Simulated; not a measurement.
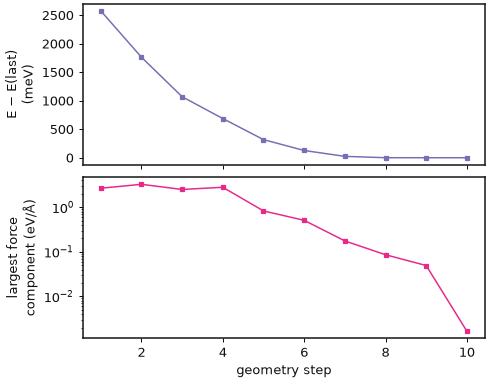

History of a geometry optimisation.

CH5Al; RKS PBE0-D4/def2-TZVP.

### How did it end, and what did it gain?

The optimisation met its thresholds at geometry 10, counting the start as the first. The energy fell by about 2600 meV from the first step to the last. The largest force on an atom goes from about 2.7 eV/Å at the start to 1.7 × 10⁻³ eV/Å at the end.

Cost: the PBE0-D4/def2-TZVP run behind this (7 atoms in its input) took 13 s of wall time on 2 threads of Arm Neoverse V1. The host was shared with other jobs. The program was a development build.
